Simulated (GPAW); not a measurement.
**Cu L₃-edge XANES of LiCuS2 (C2/m)**

Aim: the near-edge shape at the Cu L₃ edge of LiCuS2 (C2/m), and what the core hole does to it.

Calculated with GPAW 26.7.0; X-ray absorption from dipole matrix elements to empty bands, plane-wave PAW LDA.

**1. Set-up**

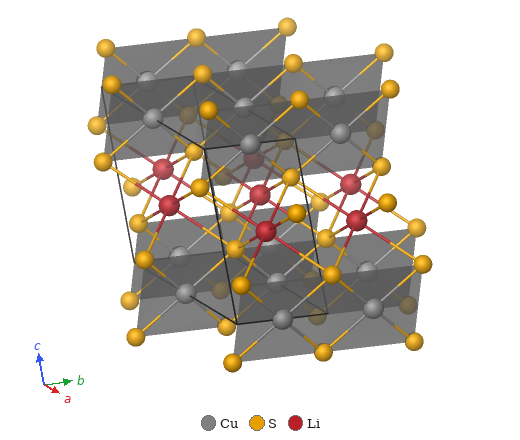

Start, viewed slightly off an axis; copper grey, sulfur orange, lithium red. 1×2×1 cells are drawn. This picture shows the conventional cell, with its axes. Some periodic images of atoms are drawn too.

Structure file:

```cif
data_structure
_symmetry_space_group_name_H-M 'P 1'
_symmetry_Int_Tables_number 1
_cell_length_a 4.2276
_cell_length_b 4.2276
_cell_length_c 6.0590
_cell_angle_alpha 115.009
_cell_angle_beta 115.009
_cell_angle_gamma 47.734
_cell_volume 71.06
loop_
_atom_site_label
_atom_site_type_symbol
_atom_site_fract_x
_atom_site_fract_y
_atom_site_fract_z
_atom_site_occupancy
Cu1 Cu 0.50000 0.50000 0.00000 1
S2 S 0.12684 0.12684 0.26566 1
S3 S 0.87316 0.87316 0.73433 1
Li4 Li 0.50000 0.50000 0.50000 1
```

**2. Ground state of the crystal**

A plain self-consistent run shows whether there is a gap, which decides the set-up of the core-hole run.

scf.py reads:

```python
import numpy as np
from ase import Atoms
from ase.parallel import parprint, paropen
from gpaw import GPAW, PW, FermiDirac, Mixer, MixerDif, setup_paths
from gpaw.test import gen
setup_paths.insert(0, '.')
gen('Cu', name='nch2p', xcname='LDA', corehole=(2, 1, 0), write_xml=True)
from gpaw.mpi import world
world.barrier()

atoms = Atoms('CuS2Li',
    cell=[[3.866076, -1.710553, 0],
     [3.866076, 1.710553, 0],
     [-2.801074, 0, 5.372651]],
    scaled_positions=[[0.5, 0.5, 0],
     [0.126838, 0.126838, 0.265665],
     [0.873162, 0.873162, 0.734335],
     [0.5, 0.5, 0.5]],
    pbc=True)
atoms.calc = calc = GPAW(legacy_gpaw=True, mode=PW(500, force_complex_dtype=True), xc='LDA', setups={0: 'nch2p'},
    kpts={'size': (8, 8, 5), 'gamma': True}, occupations=FermiDirac(0.05),
    charge=0, mixer=Mixer(0.1, 5, 50), maxiter=150,
    convergence={'density': 0.0001, 'eigenstates': 1e-6}, txt='scf.txt')
energy = atoms.get_potential_energy() + calc.get_reference_energy()
ef = calc.get_fermi_level()
out = dict(energy=energy, fermi=ef, forces=atoms.get_forces().tolist())
parprint(f'all-electron energy {energy:.4f} eV, Fermi level {ef:.4f} eV')
ev = np.array([[calc.get_eigenvalues(k, s) for k in range(len(calc.get_ibz_k_points()))] for s in range(calc.get_number_of_spins())])
out['homo'], out['lumo'], out['counts'] = ev[ev < ef].max(), ev[ev > ef].min(), sorted(set((ev < ef).sum((0, 2)).tolist()))
out['filled'] = (ev[:, 0] < ef).sum(1).tolist()
import json
with paropen('out.json', 'w') as f:
    json.dump(out, f)
```

Run with:

```sh
OMP_NUM_THREADS=1 mpirun -n 4 gpaw python scf.py
```

Numbers of over 12 decimals in the logs are rounded to 6 here.

What it wrote:

```text
Input parameters:
  convergence: {density: 0.0001,
                eigenstates: 1e-06}
  kpts: {gamma: True,
         size: (8, 8, 5)}
  maxiter: 150
  mixer: {backend: pulay,
          beta: 0.1,
          method: separate,
          nmaxold: 5,
          weight: 50}
  mode: {ecut: 500.0,
         force_complex_dtype: True,
         name: pw}
  occupations: {fixmagmom: False,
                name: fermi-dirac,
                width: 0.05}
  setups: {0: nch2p}

Initialize ...

[... PAW data sets ...]

Reference energy: -66799.873735  # eV

Spin-paired calculation

[... convergence settings ...]
Symmetries present (total): 4
  [... symmetry matrices ...]

320 k-points: 8 x 8 x 5 Monkhorst-Pack grid + [1/16,1/16,0.000000]
93 k-points in the irreducible part of the Brillouin zone
       k-points in crystal coordinates                weights
   0:     0.00000000    0.00000000    0.00000000          1/320
   1:     0.00000000    0.00000000    0.20000000          2/320
   2:     0.00000000    0.00000000    0.40000000          2/320
   3:     0.12500000   -0.12500000    0.00000000          2/320
   4:     0.12500000   -0.12500000    0.20000000          4/320
   5:     0.12500000   -0.12500000    0.40000000          4/320
   6:     0.12500000    0.00000000   -0.40000000          4/320
   7:     0.12500000    0.00000000   -0.20000000          4/320
   8:     0.12500000    0.00000000    0.00000000          4/320
   9:     0.12500000    0.00000000    0.20000000          4/320
          ...
  92:     0.50000000    0.50000000    0.40000000          2/320

Wave functions: Plane wave expansion
  Cutoff energy: 500.000 eV
  Number of coefficients (min, max): 1794, 1818
  Pulay-stress correction: 0.000000 eV/Ang^3 (de/decut=0.000000)
  Using FFTW library
  Wavefunction extrapolation:
    Improved wavefunction reuse through dual PAW basis

Occupation numbers: Fermi-Dirac:
  width: 0.0500  # eV

Eigensolver
   Davidson(niter=2)

Densities:
  Coarse grid: 24*24*32 grid
  Fine grid: 48*48*64 grid
  Total Charge: 0.000000

Density mixing:
  Method: separate
  Backend: pulay
  Linear mixing parameter: 0.1
  old densities: 5
  Width of damping distribution: 1.1
  Damping of long wavelength oscillations: 50

[... Hamiltonian set-up ...]
Number of atoms: 4
Number of atomic orbitals: 21
Number of bands in calculation: 19
Number of valence electrons: 24
Bands to converge: occupied

... initialized

Initializing position-dependent things.

Density initialized from atomic densities
Creating initial wave functions:
  19 bands from LCAO basis set

                  S
             Li

       S
                Cu

Atomic positions and initial magnetic moments

Positions:
   0 Cu     3.866076    0.000000    0.000000    ( 0.0000,  0.0000,  0.0000)
   1 S      0.236583   -0.000000    1.427325    ( 0.0000,  0.0000,  0.0000)
   2 S      4.694495   -0.000000    3.945326    ( 0.0000,  0.0000,  0.0000)
   3 Li     2.465539    0.000000    2.686326    ( 0.0000,  0.0000,  0.0000)

Unit cell:
           periodic     x           y           z      points  spacing
  1. axis:    yes    3.866076   -1.710553    0.000000    24     0.1275
  2. axis:    yes    3.866076    1.710553    0.000000    24     0.1275
  3. axis:    yes   -2.801074    0.000000    5.372651    32     0.1679

  Lengths:   4.227592   4.227592   6.058993
  Angles:  115.009426 115.009426  47.734179

Effective grid spacing dv^(1/3) = 0.1568

iter:   1   -21.628719
iter:   2   -18.462661   -0.69  -1.12
iter:   3   -18.299791   -1.39  -1.33
iter:   4   -18.210365   -2.56  -1.38
iter:   5   -18.190032   -2.79  -1.71
iter:   6   -18.189663   -3.40  -2.31
iter:   7   -18.188276c  -4.05  -2.63
iter:   8   -18.188298c  -4.58  -2.95
iter:   9   -18.188203c  -4.96  -3.04
iter:  10   -18.188203c  -6.27c -3.56
iter:  11   -18.188203c  -6.78c -3.66
iter:  12   -18.188200c  -6.31c -3.75
iter:  13   -18.188201c  -6.73c -3.99
iter:  14   -18.188201c  -8.21c -4.07c

Converged after 14 iterations.

Dipole moment: (-0.000000, 0.000000, -0.000000) |e|*Ang

Energy contributions relative to reference atoms: (reference = -66799.873735)

Kinetic:         -4.520599
Potential:       +0.351542
External:        +0.000000
XC:             -14.175316
Entropy (-ST):   -0.004351
Local:           +0.158348
SIC:             +0.000000
--------------------------
Free energy:    -18.190376
Extrapolated:   -18.188201

Showing only first 2 kpts
 Kpt  Band  Eigenvalues  Occupancy
  0    10      3.22812    1.88765
  0    11      4.25520    0.00000
  0    12      4.29905    0.00000
  0    13      7.01355    0.00000

  1    10      3.01236    1.99841
  1    11      3.54531    0.05737
  1    12      4.60757    0.00000
  1    13      7.25751    0.00000

Fermi level: 3.36919

No gap
No difference between direct/indirect transitions

Forces in eV/Ang:
  0 Cu    0.00000    0.00000    0.00000
  1 S    -0.08912    0.00000   -0.38784
  2 S     0.08912    0.00000    0.38784
  3 Li    0.00000    0.00000    0.00000
Scalar-relativistic atomic LDA calculation for Cu (Copper, Z=29)
Core hole in 2p state (2p occupation: 6.0)
600 radial gridpoints.
|------------------------------------------------|
|------------------------------------------------|
[... the atom generator's iteration count ...]

Energy contributions:
-------------------------
Kinetic:    +1675.285700
XC:           -64.895881
Potential:  -3262.312180
-------------------------
Total:      -1651.922361

state      eigenvalue         ekin         rmax
-----------------------------------------------
1s^2.0 :  -324.467727   418.664247        0.034
2s^2.0 :   -38.956231    78.634526        0.197
2p^6.0 :   -33.679353    76.825479        0.158
3s^2.0 :    -4.193271    17.288793        0.614
3p^6.0 :    -2.647366    15.189343        0.619
3d^10.0:    -0.195673     9.285239        0.600
4s^1.0 :    -0.178486     1.169252        2.257
4p^0.0 :    -0.028757     0.396770        3.504
-----------------------------------------------
(units: Bohr and Hartree)

Generating PAW setup
Kinetic energy of the core from tauc = 1596.294566
Cutoffs:
rc(s)=2.200
rc(p)=2.200
rc(d)=2.000
rc(vbar)=1.800
rc(comp)=2.000
rc(nct)=2.200

Kinetic energy of the core states: 1581.264061
Charge: 0.0
Core electrons: 18.0
Valence electrons: 11.0
Pseudo-core charge: 0.387458
Shape function alpha=2.500
Pseudo-electron charge 4.216968
state    eigenvalue         norm
--------------------------------
4s(1) :    -0.178486     1.057125
*s    :     0.821514
4p(0) :    -0.028757     1.001617
*p    :     0.971243
3d(10):    -0.195673     0.277238
*d    :     0.804327
--------------------------------

Diagonalizing with gridspacing h=0.050

state   all-electron     PAW
-------------------------------
4s:      -0.178486    -0.178572
4p:      -0.028757    -0.028678
3d:      -0.195673    -0.196155
*f:                    0.071609
-------------------------------
all-electron energy -66818.0619 eV, Fermi level 3.3692 eV
```

Wall time 17 s (4 MPI ranks of Intel Xeon Platinum 8488C (Sapphire Rapids), shared host); peak memory 0.21 GiB; 66 s of CPU time.

The mesh shows no gap, so the system is treated as a metal and the core electron is put at the Fermi level (neutral cell).

**3. Spectrum without a core hole, Cu atom 1**

Without a hole the spectrum is the empty density of states of the right symmetry on the absorber, weighted by matrix elements. It needs only the small cell and serves as the baseline. The data set with a hole of occupation 0 only carries the core orbital.

The absorber has 4 S at 2.24 Å (distorted square planar, site symmetry 2/m).

xas.py reads:

```python
import numpy as np
from ase import Atoms
from ase.parallel import parprint, paropen
from gpaw import GPAW, PW, FermiDirac, Mixer, MixerDif, setup_paths
from gpaw.test import gen
setup_paths.insert(0, '.')
gen('Cu', name='nch2p', xcname='LDA', corehole=(2, 1, 0), write_xml=True)
from gpaw.mpi import world
world.barrier()

atoms = Atoms('CuS2Li',
    cell=[[3.866076, -1.710553, 0],
     [3.866076, 1.710553, 0],
     [-2.801074, 0, 5.372651]],
    scaled_positions=[[0.5, 0.5, 0],
     [0.126838, 0.126838, 0.265665],
     [0.873162, 0.873162, 0.734335],
     [0.5, 0.5, 0.5]],
    pbc=True)
atoms.calc = calc = GPAW(legacy_gpaw=True, mode=PW(500, force_complex_dtype=True), xc='LDA', setups={0: 'nch2p'},
    kpts={'size': (11, 11, 7), 'gamma': True}, occupations=FermiDirac(0.1),
    charge=0, mixer=Mixer(0.1, 5, 50), maxiter=150,
    convergence={'density': 0.0001, 'eigenstates': 1e-6}, txt='scf.txt')
energy = atoms.get_potential_energy() + calc.get_reference_energy()
ef = calc.get_fermi_level()
out = dict(energy=energy, fermi=ef, forces=atoms.get_forces().tolist())
parprint(f'all-electron energy {energy:.4f} eV, Fermi level {ef:.4f} eV')
ev = np.array([[calc.get_eigenvalues(k, s) for k in range(len(calc.get_ibz_k_points()))] for s in range(calc.get_number_of_spins())])
out['homo'], out['lumo'], out['counts'] = ev[ev < ef].max(), ev[ev > ef].min(), sorted(set((ev < ef).sum((0, 2)).tolist()))
out['filled'] = (ev[:, 0] < ef).sum(1).tolist()

from ase.units import Ha
from gpaw.xas import dipole_matrix_elements
nb = int(calc.get_number_of_electrons() / 2) + 46
top, nb = nb, nb + 8 + nb // 12
nscf = calc.fixed_density(kpts={'size': (7, 7, 4), 'gamma': True}, nbands=nb,
    convergence={'bands': top, 'eigenstates': 5e-3}, maxiter=60, txt='nscf.txt')
cell = atoms.cell.array
ops = [cell.T @ U.T @ np.linalg.inv(cell.T) for U in nscf.wfs.kd.symmetry.op_scc]
E = np.arange(-25, 34, 0.1)
fwhm = np.interp(E, [4, 25], [0.9, 3.5])
Y, X, zero, highest = 0, 0, 1e9, 1e9
for spin in range(nscf.get_number_of_spins()):
    wfs = nscf.wfs
    mine = wfs.bd.get_slice()  # this rank's bands
    A = dipole_matrix_elements(wfs.setups[0])
    eps = np.zeros((wfs.kd.nibzkpts, nb))
    d = np.zeros((3, A.shape[1], wfs.kd.nibzkpts, nb), complex)
    for kpt in wfs.kpt_u:
        if kpt.s == spin and 0 in kpt.P_ani:
            eps[kpt.k, mine] = kpt.eps_n * Ha
            d[:, :, kpt.k, mine] = (kpt.weight * wfs.nspins / 2) ** 0.5 * np.inner(A, kpt.P_ani[0])
    world.sum(eps)
    world.sum(d)
    T = np.einsum('amkn,bmkn->abkn', d, d.conj()).real
    T = sum(np.einsum('ai,ijkn,bj->abkn', R, T, R) for R in ops) / len(ops)
    empty = eps > ef
    zero, highest = min(zero, eps[empty].min()), min(highest, eps[:, top - 1].min())
    lines = [(eps, T, empty)] if spin == 0 else lines + [(eps, T, empty)]
for eps, T, empty in lines:
    f = np.einsum('aakn->akn', T).reshape(3, -1)
    x = eps.ravel() - zero
    w = np.interp(x, E, fwhm) / 2.35482
    g = np.exp(-0.5 * ((E[:, None] - x) / w) ** 2) / (w * (2 * np.pi) ** 0.5)
    Y = Y + (f * empty.ravel()) @ g.T
    X = X + (f * ~empty.ravel()) @ g.T
out.update(E=E.round(2).tolist(), xas=Y.tolist(), xes=X.tolist(), zero=zero, valid=highest - zero, nk=len(eps), nb=nb)
for i in range(0, len(E), 10):
    parprint(f'{E[i]:7.2f}', *(f'{v:10.3e}' for v in Y[:, i]))
import json
with paropen('out.json', 'w') as f:
    json.dump(out, f)
```

Run with:

```sh
OMP_NUM_THREADS=1 mpirun -n 4 gpaw python xas.py
```

What it wrote:

```text
Input parameters:
  convergence: {density: 0.0001,
                eigenstates: 1e-06}
  kpts: {gamma: True,
         size: (11, 11, 7)}
  maxiter: 150
  mixer: {backend: pulay,
          beta: 0.1,
          method: separate,
          nmaxold: 5,
          weight: 50}
  mode: {ecut: 500.0,
         force_complex_dtype: True,
         name: pw}
  occupations: {fixmagmom: False,
                name: fermi-dirac,
[...]
*d    :     0.804327
--------------------------------

Diagonalizing with gridspacing h=0.050

state   all-electron     PAW
-------------------------------
4s:      -0.178486    -0.178572
4p:      -0.028757    -0.028678
3d:      -0.195673    -0.196155
*f:                    0.071609
-------------------------------
all-electron energy -66818.0515 eV, Fermi level 3.4178 eV
[...]
32.00  5.872e-05  6.824e-05  6.173e-05
  33.00  5.576e-05  6.810e-05  6.068e-05
[key lines of the parts left out:]
Converged after 14 iterations.
Dipole moment: (-0.000000, 0.000000, -0.000000) |e|*Ang
Free energy:    -18.191147
Fermi level: 3.41781
```

The job ended after 46 s (4 MPI ranks; peak memory 0.33 GiB).

The Cu L₃ spectrum, Cu atom 1, no core hole (energy from the lowest empty level; intensity scaled to a mean of 1 over the first 20 eV; polarised curves are means over the symmetry-equivalent atoms):

| E (eV) | isotropic | ε ∥ x | ε ∥ y | ε ∥ z |
| --- | --- | --- | --- | --- |
| -2.0 | 0.00 | 0.00 | 0.00 | 0.00 |
| -0.5 | 0.22 | 0.01 | 0.32 | 0.31 |
| 1.0 | 3.86 | 0.15 | 5.80 | 5.63 |
| 2.5 | 0.12 | 0.01 | 0.17 | 0.17 |
| 4.0 | 0.66 | 1.19 | 0.62 | 0.18 |
| 5.5 | 0.96 | 1.35 | 0.70 | 0.82 |
| 7.0 | 0.98 | 1.03 | 0.95 | 0.96 |
| 8.5 | 0.93 | 1.03 | 0.96 | 0.80 |
| 10.0 | 0.92 | 0.87 | 0.91 | 0.98 |
| 11.5 | 0.88 | 0.84 | 0.92 | 0.90 |
| 13.0 | 0.87 | 0.90 | 0.87 | 0.85 |
| 14.5 | 0.71 | 0.68 | 0.71 | 0.72 |
| 16.0 | 0.68 | 0.63 | 0.70 | 0.70 |
| 17.5 | 0.72 | 0.80 | 0.69 | 0.67 |
| 19.0 | 0.75 | 0.94 | 0.61 | 0.70 |
| 20.5 | 0.72 | 0.82 | 0.61 | 0.75 |
| 22.0 | 0.71 | 0.74 | 0.69 | 0.71 |
| 23.5 | 0.79 | 0.83 | 0.78 | 0.78 |
| 25.0 | 0.93 | 0.96 | 0.86 | 0.96 |
| 26.5 | 1.00 | 1.04 | 0.91 | 1.04 |
| 28.0 | 0.98 | 1.04 | 0.93 | 0.97 |
| 29.5 | 0.93 | 0.95 | 0.96 | 0.88 |
| 31.0 | 0.87 | 0.85 | 0.93 | 0.84 |

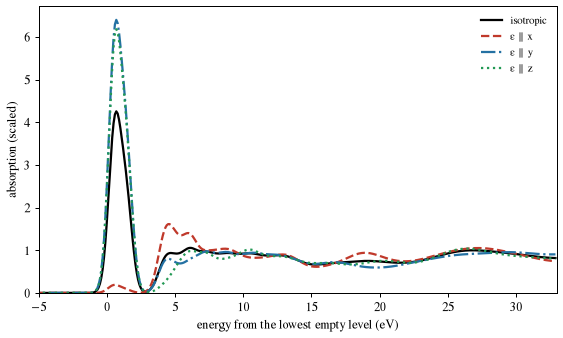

The Cu L₃ edge, Cu atom 1, no core hole: main maxima at 0.7, 6.1 and 26.8 eV.

Main maxima below 30 eV (height): 0.7 eV (4.25), 6.1 eV (1.06) and 26.8 eV (1.00). At an L edge the dipole rule selects empty d (and weakly s) states on the absorber, and the strong line at the onset measures the empty part of its d band.

The same matrix elements for filled bands give the Cu L₃ emission of Cu atom 1 (ground-state approximation; energy from the lowest empty level, largest value 1):

| E (eV) | emission |
| --- | --- |
| -24.0 | 0.00 |
| -22.5 | 0.00 |
| -21.0 | 0.00 |
| -19.5 | 0.00 |
| -18.0 | 0.00 |
| -16.5 | 0.00 |
| -15.0 | 0.00 |
| -13.5 | 0.00 |
| -12.0 | 0.01 |
| -10.5 | 0.00 |
| -9.0 | 0.00 |
| -7.5 | 0.00 |
| -6.0 | 0.04 |
| -4.5 | 0.30 |
| -3.0 | 0.99 |
| -1.5 | 0.24 |
| 0.0 | 0.02 |
| 1.5 | 0.00 |
| 3.0 | 0.00 |

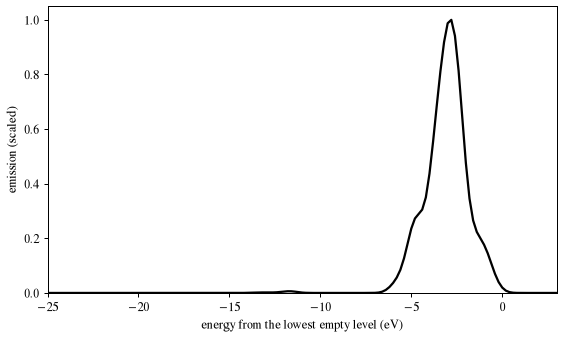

X-ray emission from the filled bands.

Emission maxima: -2.8 eV (1.00).

**4. Reference energy of the supercell**

The photon energy needs a difference of total energies, so the cell and mesh of the coming hole run are first run without a hole.

Changes to scf.py since step 2:

```diff
@@ -10,13 +10,21 @@
 
-atoms = Atoms('CuS2Li',
-    cell=[[3.866076, -1.710553, 0],
-     [3.866076, 1.710553, 0],
-     [-2.801074, 0, 5.372651]],
-    scaled_positions=[[0.5, 0.5, 0],
-     [0.126838, 0.126838, 0.265665],
-     [0.873162, 0.873162, 0.734335],
-     [0.5, 0.5, 0.5]],
+atoms = Atoms('Cu3S6Li3',
+    cell=[[2.801074, 0, -5.372651],
+     [3.866076, -5.131659, 0],
+     [-3.866076, -5.131659, 0]],
+    scaled_positions=[[0, 0.5, 0.5],
+     [0, 0.83333333, 0.83333333],
+     [0, 0.16666667, 0.16666667],
+     [0.734335, 0.126838, 0.873162],
+     [0.734335, 0.46017133, 0.20649533],
+     [0.734335, 0.79350467, 0.53982867],
+     [0.265665, 0.873162, 0.126838],
+     [0.265665, 0.20649533, 0.46017133],
+     [0.265665, 0.53982867, 0.79350467],
+     [0.5, 0.5, 0.5],
+     [0.5, 0.83333333, 0.83333333],
+     [0.5, 0.16666667, 0.16666667]],
     pbc=True)
 atoms.calc = calc = GPAW(legacy_gpaw=True, mode=PW(500, force_complex_dtype=True), xc='LDA', setups={0: 'nch2p'},
-    kpts={'size': (8, 8, 5), 'gamma': True}, occupations=FermiDirac(0.05),
+    kpts={'size': (4, 3, 3), 'gamma': True}, occupations=FermiDirac(0.1),
     charge=0, mixer=Mixer(0.1, 5, 50), maxiter=150,
```

Run with:

```sh
OMP_NUM_THREADS=1 mpirun -n 4 gpaw python scf.py
```

What it wrote:

```text
Input parameters:
  convergence: {density: 0.0001,
                eigenstates: 1e-06}
  kpts: {gamma: True,
         size: (4, 3, 3)}
  maxiter: 150
  mixer: {backend: pulay,
          beta: 0.1,
          method: separate,
          nmaxold: 5,
          weight: 50}
  mode: {ecut: 500.0,
         force_complex_dtype: True,
         name: pw}
  occupations: {fixmagmom: False,
                name: fermi-dirac,
[...]
*s    :     0.821514
4p(0) :    -0.028757     1.001617
*p    :     0.971243
3d(10):    -0.195673     0.277238
*d    :     0.804327
--------------------------------

Diagonalizing with gridspacing h=0.050

state   all-electron     PAW
-------------------------------
4s:      -0.178486    -0.178572
4p:      -0.028757    -0.028678
3d:      -0.195673    -0.196155
*f:                    0.071609
-------------------------------
all-electron energy -200454.1441 eV, Fermi level 3.3730 eV
[key lines of the parts left out:]
Converged after 14 iterations.
Dipole moment: (-0.000000, 0.000000, 0.000000) |e|*Ang
Free energy:    -54.567965
Fermi level: 3.37302
```

Run time: 22 s. Hardware: 4 MPI ranks; peak memory 0.29 GiB; 86 s of CPU time.

Reference energy: -200454.144 eV with the cores included.

(Part 1 of 3 ends here.)

[Banner, clock and machine lines of the logs are left out without a mark of their own.]

[Logs are printed without paths, hosts, clocks, repeated set-up lines and the standing remarks that a program may print on its own settings, such as how far it seeks lower states.]

[Hosts, paths, dates, database ids (printed as entryN), source tags and the programs' standing remarks are cut or masked in the printed files.]

[Lists of maxima count a maximum above −3 eV only where it reaches 4 % of the highest in the window and stands out from its surroundings by 2 % of it (1.5 % where it reaches 55 %); shoulders and weaker maxima are passed over, and of the rest the first, up to two pre-edge ones and the few strongest are named.]
